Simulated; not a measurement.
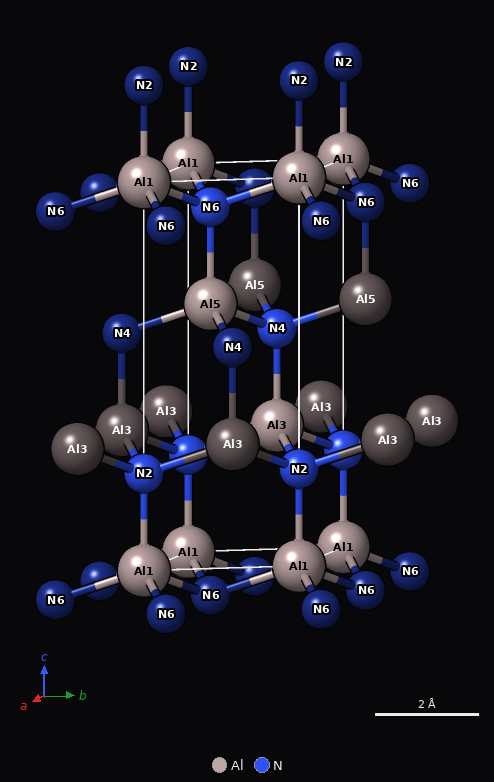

Fig. 1: The input geometry (ball-and-stick view of the cell of the calculation, seen slightly off an axis; neighbours outside the cell are drawn fainter; atoms are numbered from 1 in the order of the input).

## AlN: single-point calculation

AlN (F-43m, 6 atoms in the cell), computed with DFT, PBE, plane waves, PAW, no spin polarisation.

The structure was built on a prototype by a generator; it need not be a known phase. Figures and captions count atoms from 1; the log counts them from 0 in places.

Input file:
```yaml
crystal:
  lattice:
    - [3.1135292378, 0.0, 0.0]
    - [-1.5567646189, 2.6963954153, 0.0]
    - [0.0, 0.0, 7.6264825794]
  atoms:
    - { symbol: Al, position: [0.0, 0.0, -5.989e-07] }
    - { symbol: "N", position: [0.0, 0.0, 0.2500005989] }
    - { symbol: Al, position: [0.3333333333, 0.6666666667, 0.3333327345] }
    - { symbol: "N", position: [0.3333333333, 0.6666666667, 0.5833339322] }
    - { symbol: Al, position: [0.6666666667, 0.3333333333, 0.6666660678] }
    - { symbol: "N", position: [0.6666666667, 0.3333333333, 0.9166672655] }
basis:
  ecutwfc: "250 eV"
kpoints:
  mp_grid: { grid: [12, 12, 4] }
hamiltonian:
  xc: pbe
  pseudopotentials: { kind: paw, source: dft }
scf:
  occupations: { method: gaussian, width: 0.02 }
output:
  forces: true
  eigenvalues: true
  stress: true
```

Launch command:
```bash
dft run input.yaml --threads 1 --pin off --max-ram 2560MiB --backend cpu --events-out ev --progress --plain --runs-dir out
```

The program's output:
```
Warning: basis.ecutwfc = 250 eV is below the records' recommended 900 eV, and the density's cutoff is lower with it unless basis.ecutrho_ratio is high enough to keep the records' density cutoff: compare with a run at a higher cutoff
Engine: dft, x86_64-unknown-linux-gnu
Pseudopotentials: kind: paw
Pseudopotential: Al, paw, valence charge 11, recommended cutoff 900 eV (normal), Al.paw
Pseudopotential: N, paw, valence charge 5, recommended cutoff 870 eV (normal), N.paw
Functional definition: PBE
  parameter kappa = 0.804
  parameter beta = 0.06672455060314922
  exchange = pbe_x(kappa = kappa, mu = beta*pi^2/3)
  correlation = pbe_c(beta = beta)
Crystal: 6 atoms, lattice volume = 64.027 Å³
Basis set: ecut = 250 eV, 553 PW (Γ), exchange–correlation on 36×36×80 points (8 copies of the dense FFT grid, shifted against one another)
Bands: 30, of which v1, the nominal top of the filled ones, is band 24 counted from 1 (23 counted from 0)
Symmetry: 18 space group operations
k-points: 69 of 576 (time reversal used)
Non-local potential: Al, projectors of the file, l = 0: 2, l = 1: 2, l = 2: 1
Non-local potential: N, projectors of the file, l = 0: 2, l = 1: 2, l = 2: 1, l = 3: 1
PAW form: soft (Blöchl's): semilocal exchange-correlation on the pseudo side does not see the compensation charge
PAW one-centre angular grid: Al, 110 points (default); XC on 64 Gauss nodes
PAW one-centre angular grid: N, 194 points (default); XC on 64 Gauss nodes
Initial density: superposition of atomic densities (chi_scale 0.1, normalization cell, long waves kept (reshape's long-wave potential 0.00 eV rms))
Initial wavefunctions: pseudopotential atomic-orbital guess
Functional: x = pbe(κ = 0.804, μ = 0.2195149727645171), c = pbe(β = 0.06672455060314922)
SCF iter   1: F=—  HF=-8238.583019 eV  |F-HF|=—  |Δ(HF+E_count)|=         —  Δρ=4.27e-1  dr2=2.36e1  ethr=3.10e-3  ⟨swp⟩=6.5  Hψ=8830  notcnv=0
preconditioner: auto → Resta (q_TF=auto, 2.600 Å⁻¹)  ε∞=3.8  [insulator: Δε(μ)=2.983 eV  Ē_g=13.574 eV  σ=0.020 eV  W_gap=1.00  n_scr=24 (ndim 8)  ℏωp=22.7 eV  f_vac=0.000  D(μ)=0.00/eV (n_scr^D=0)  ε∞_Penn≈3.8]
SCF iter   2: F=—  HF=-8214.997879 eV  |F-HF|=—  |Δ(HF+E_count)|=    2.36e1  Δρ=1.78e-1  dr2=4.18e0  ethr=3.10e-3  ⟨swp⟩=2.0  Hψ=4585  notcnv=0  defer=107
SCF iter   3: F=—  HF=-8210.528168 eV  |F-HF|=—  |Δ(HF+E_count)|=    4.47e0  Δρ=1.49e-2  dr2=7.02e-2  ethr=3.10e-3  ⟨swp⟩=2.0  Hψ=3930  notcnv=0  defer=107
SCF iter   4: F=—  HF=-8210.525768 eV  |F-HF|=—  |Δ(HF+E_count)|=   2.40e-3  Δρ=3.59e-3  dr2=5.05e-3  ethr=1.46e-4  ⟨swp⟩=3.0  Hψ=3723  notcnv=0  defer=107
SCF iter   5: F=—  HF=-8210.526425 eV  |F-HF|=—  |Δ(HF+E_count)|=   6.57e-4  Δρ=9.63e-4  dr2=3.37e-4  ethr=1.05e-5  ⟨swp⟩=2.0  Hψ=2891  notcnv=0  defer=38
automatic band count: iteration 5 solves 29 bands in place of 30: the levels show a gap, and the empty bands left out lie too high to hold charge; the band table lists the bands solved (type scf.n_extra_bands for more)
SCF iter   6: F=—  HF=-8210.526468 eV  |F-HF|=—  |Δ(HF+E_count)|=   4.26e-5  Δρ=1.98e-4  dr2=7.92e-6  ethr=7.03e-7  ⟨swp⟩=2.0  Hψ=3497  notcnv=0  defer=38
SCF iter   7: F=—  HF=-8210.527765 eV  |F-HF|=—  |Δ(HF+E_count)|=   1.30e-3  Δρ=5.68e-5  dr2=7.70e-7  ethr=1.65e-8  ⟨swp⟩=3.0  Hψ=3988  notcnv=0  defer=38
SCF iter   8: F=-8210.527765 eV  HF=-8210.527765 eV  |F-HF|=1.52e-8  |Δ(HF+E_count)|=   3.40e-7  Δρ=5.42e-6  dr2=1.35e-8  ethr=2.08e-10  ⟨swp⟩=8.2  Hψ=8981  notcnv=0
SCF 1 converged in 8 iterations: F = -8210.527765 eV  dr2 = 1.35e-8
  greatest PAW one-centre occupation: 1.031 electrons in one spin orbital (limit 2), on the Al atom at site 4 (counted from 0), in its partial waves of l = 1
SCF converged after 8 iterations
Free energy (F): -8210.527765 eV
Harris-Foulkes:  -8210.527765 eV  (|F-HF|=1.52e-8)
Internal energy: -8210.527765 eV  (E = F + TS)
E sigma→0 (E₀):  -8210.527765 eV
Fermi energy:    10.271326 eV
--- Per-component energies (eV) ---
  E_band       = -1577.654214
  E_kinetic    = 1601.379355
  E_local      = -7075.710944  (includes V_loc(G=0)·N_el)
  E_nonlocal   = 763.267636
  E_hartree    = 2017.741095
  E_xc         = -484.974783
  E_vxc        = -622.824612  (∫ρ·V_xc dr)
  E_paw        = -1315.571013  (= ΣΔE_a)
  E_vpaw       = -278.951222  (= ΣTr[D̂ρ^β])
  E_aug_tail   = -0.296131  (compensation charges beyond the density's cutoff)
  E_ewald      = -3716.362980
  E_smearing   = -0.000000  (= −TS)
  E_closure    = 0.000000  (closes the sum)
  Σ components = -8210.527765   (vs F -8210.527765, Δ=0.00e0)
--- Forces (eV/Å), atoms counted from 1 ---
  atom   1  Al     0.00000000     0.00000000    -0.00339293
  atom   2  N     -0.00000000     0.00000000     0.00336037
  atom   3  Al    -0.00000000     0.00000000    -0.00339293
  atom   4  N      0.00000000     0.00000000     0.00336037
  atom   5  Al    -0.00000000     0.00000000    -0.00339293
  atom   6  N      0.00000000     0.00000000     0.00336037
  max |Σ_I F_I| component: 9.77e-5 eV/Å
--- Stress (GPa, compression-positive) ---
        4.870602      -0.000000      -0.000000
        0.000000       4.870602      -0.000000
        0.000000      -0.000000       3.448498
  P = ⅓ Tr σ = 4.3966 GPa (43.966 kbar)
--- Band table (eV; the first three rows and the last of 69) ---
  k-point 0: bands = ["-105.7925", "-105.7925", "-105.7440", "-58.6096", "-58.6096", "-54.4989", "-54.4981", "-54.4981", "-53.7666", "-53.7666", "-53.7666", "-53.7666", "-7.4722", "-6.2456", "-6.2456", "3.7392", "3.7392", "8.6704", "8.6704", "8.6704", "8.6704", "8.9571", "8.9573", "8.9573", "11.4952", "14.6424", "14.6424", "19.0231", "19.0231"]
  k-point 1: bands = ["-105.9535", "-105.8486", "-105.6721", "-59.1113", "-58.3734", "-55.7017", "-55.7017", "-54.8884", "-54.8884", "-54.1670", "-54.1670", "-53.1689", "-7.3787", "-6.7124", "-5.8478", "2.8755", "4.9976", "8.2161", "8.5401", "8.5401", "8.5902", "8.5902", "8.9495", "8.9495", "12.2950", "14.1512", "14.8090", "18.8398", "19.2731"]
  k-point 2: bands = ["-105.7737", "-105.7737", "-105.6457", "-56.0816", "-56.0816", "-55.2719", "-54.5900", "-54.5900", "-54.5900", "-54.5900", "-53.6242", "-53.6242", "-7.1131", "-7.1131", "-5.6689", "2.6011", "6.5570", "6.5570", "8.6604", "8.6604", "8.8231", "8.8231", "8.8231", "8.8231", "13.3575", "13.3575", "14.8901", "19.0578", "19.6694"]
  k-point 68: bands = ["-105.9647", "-105.9647", "-105.9647", "-57.5493", "-57.5493", "-57.5493", "-56.9994", "-56.9994", "-56.9994", "-56.8509", "-56.8509", "-56.8509", "-5.2453", "-5.2453", "-5.2453", "3.7549", "3.7549", "3.7549", "5.5313", "5.5313", "5.5313", "6.9594", "6.9594", "6.9594", "15.2431", "15.2431", "15.2431", "18.1041", "18.1041"]
```

Summary:

| quantity | value |
| --- | --- |
| outcome | converged |
| space group (tolerance 0.01 Å) | F-43m (216) |
| electrons treated | 48 |
| free energy | −8210.5278 eV |
| Fermi energy | 10.271 eV |
| gap on the k-point mesh | 2.45 eV |
| pressure | 4.40 GPa |
| largest force (length of the vector) | 0.003 eV/Å |
| hardware | 1 thread of Intel Xeon @ 2.50GHz (Skylake/Cascade Lake), 189 GiB of memory available, shared host |
| wall time | 17 s |
| peak memory | 0.3 GiB |

Settings chosen away from the usual ones: hamiltonian.pseudopotentials set to {"kind": "paw", "source": "dft"}; basis.ecutwfc set to 250 eV (from 420). These settings are looser than, or depart from, a standard set-up, so the numbers are not reference values for this system. Warnings of the run: the cutoff is below the recommended one.
